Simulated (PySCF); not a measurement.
# Si$_{4}$H$_{6}$ClOF: NMR shielding calculation

Si$_{4}$H$_{6}$ClOF, SMILES F[Si@H]1[Si@@H](Cl)[Si@@H]1O[SiH3], computed with GIAO PBE0/pcSseg-1 NMR shielding, non-relativistic, IEF-PCM tetrahydrofuran (PySCF 2.14.0).

The geometry comes from this level: GFN2-xTB. Figures and captions count atoms from 1; the log counts them from 0 in places.

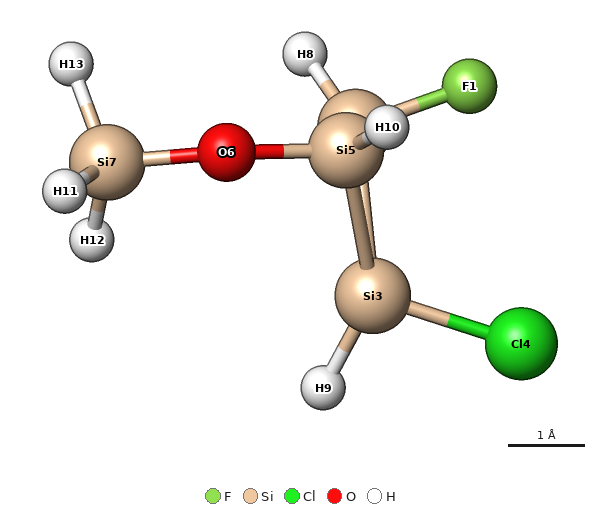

*The input geometry (ball-and-stick view, seen at a tilt; atoms are numbered from 1 in the order of the input).*

## The input
```
{"job": {"xc": "PBE0", "basis": "pcSseg-1", "solvent": "tetrahydrofuran", "kind": "nmr", "pop": false}, "charge": 0, "multiplicity": 1}
F     -2.851055     1.630420    -0.781058
Si    -1.455795     1.317286     0.022290
Si    -1.566340    -0.996585     0.783016
Cl    -3.462089    -1.764303     0.433339
Si    -0.321841    -0.371708    -1.176618
O      1.269085    -0.365374    -0.752785
Si     2.520012     0.013507     0.182881
H     -1.132317     2.742325     0.247037
H     -1.419739    -1.435321     2.192651
H     -0.131795    -1.108249    -2.451417
H      3.546044    -0.976568    -0.125881
H      2.072469    -0.057511     1.575947
H      2.928973     1.372567    -0.167131
```

The first line tells a small driver script what to run in PySCF; the rest is the geometry in Å.

Machine: 1 CPU thread, shared host.

Launched with:
```bash
OMP_NUM_THREADS=1 python <driver script> task.json out
```

## Log
```
coarse grid: 14016 points
cycle   1  E = -1795.8438185236  dE =  6.340e-01  |g| = 9.553e-01  |ddm| = 3.741e+00
cycle   2  E = -1795.4827920161  dE =  3.610e-01  |g| = 1.680e+00  |ddm| = 2.506e+00
cycle   3  E = -1796.0034333645  dE = -5.206e-01  |g| = 1.195e-01  |ddm| = 1.850e+00
cycle   4  E = -1796.0053557957  dE = -1.922e-03  |g| = 8.206e-02  |ddm| = 2.250e-01
cycle   5  E = -1796.0064655222  dE = -1.110e-03  |g| = 1.468e-02  |ddm| = 7.835e-02
cycle   6  E = -1796.0065011146  dE = -3.559e-05  |g| = 3.507e-03  |ddm| = 1.706e-02
cycle   7  E = -1796.0065032356  dE = -2.121e-06  |g| = 7.353e-04  |ddm| = 4.575e-03
final grid: 114496 points
cycle   8  E = -1796.0586186000  dE = -1.617e-05  |g| = 7.254e-03  |ddm| = 1.356e-02
cycle   9  E = -1796.0586059713  dE =  1.263e-05  |g| = 1.091e-02  |ddm| = 1.430e-02
cycle  10  E = -1796.0586261977  dE = -2.023e-05  |g| = 8.783e-04  |ddm| = 9.797e-03
cycle  11  E = -1796.0586263145  dE = -1.167e-07  |g| = 1.406e-04  |ddm| = 9.342e-04
cycle  12  E = -1796.0586263194  dE = -4.889e-09  |g| = 2.948e-05  |ddm| = 2.169e-04
cycle  13  E = -1796.0586263196  dE = -2.160e-10  |g| = 7.211e-06  |ddm| = 5.254e-05
```

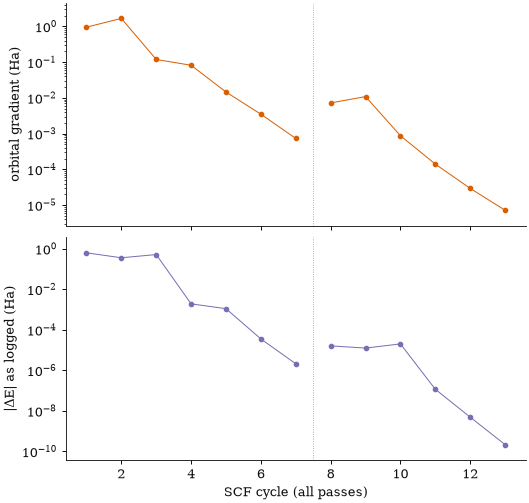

*Convergence of the self-consistent field: orbital gradient and size of the energy change against the SCF cycle. The dotted line marks the change from a coarse to the final integration grid.*

The first 7 cycles use a coarse grid, the final grid takes over at cycle 8, and the field converges after 13 cycles in all.

```
converged SCF energy = -1796.0586263196

GIAO shielding tensors (ppm)
atom      isotropic    diamagn.    paramagn.     s11        s22        s33       span
  0 F      436.255     465.265     -29.010    345.444    471.207    492.114    146.670
  1 Si     328.341     875.135    -546.793    150.875    351.609    482.540    331.666
  2 Si     361.317     876.889    -515.571    212.296    412.619    459.037    246.740
  3 Cl    1029.761    1147.908    -118.147    955.324   1025.413   1108.547    153.222
  4 Si     372.795     876.601    -503.805    252.060    393.618    472.709    220.649
  5 O      340.413     398.993     -58.580    229.566    372.619    419.054    189.487
  6 Si     388.779     879.584    -490.806    348.248    355.770    462.318    114.069
  7 H       24.187      28.660      -4.473     20.687     23.402     28.471      7.784
  8 H       24.494      28.719      -4.225     20.384     23.360     29.737      9.353
  9 H       24.634      27.723      -3.088     20.738     24.105     29.060      8.322
 10 H       26.730      28.476      -1.746     23.351     24.926     31.911      8.560
 11 H       27.016      30.166      -3.150     23.221     26.540     31.287      8.066
 12 H       26.785      29.225      -2.440     23.548     25.228     31.579      8.032
```

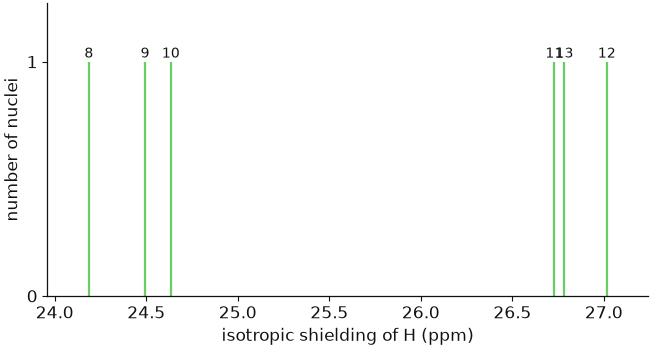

*Isotropic shieldings of the hydrogen nuclei in this fixed geometry, labelled by atom number; shielding grows to the right, so chemical shift grows to the left.*

The least shielded is H8 (24.2 ppm), the most shielded H12 (27.0 ppm).

## Key numbers

| quantity | value |
| --- | --- |
| outcome | converged |
| total energy | −1796.058626 hartree |
| HOMO | −6.95 eV |
| LUMO | −2.59 eV |
| dipole moment | 4.22 D |
| isotropic shielding, F | 436.3 ppm |
| isotropic shielding, Si | 328.3 to 388.8 ppm |
| isotropic shielding, Cl | 1029.8 ppm |
| isotropic shielding, O | 340.4 ppm |
| isotropic shielding, H | 24.2 to 27.0 ppm |
| wall time | 20 s |
| peak memory | 0.97 GiB |

Hardware used: one thread of Arm Neoverse V2. The machine was shared with other jobs.
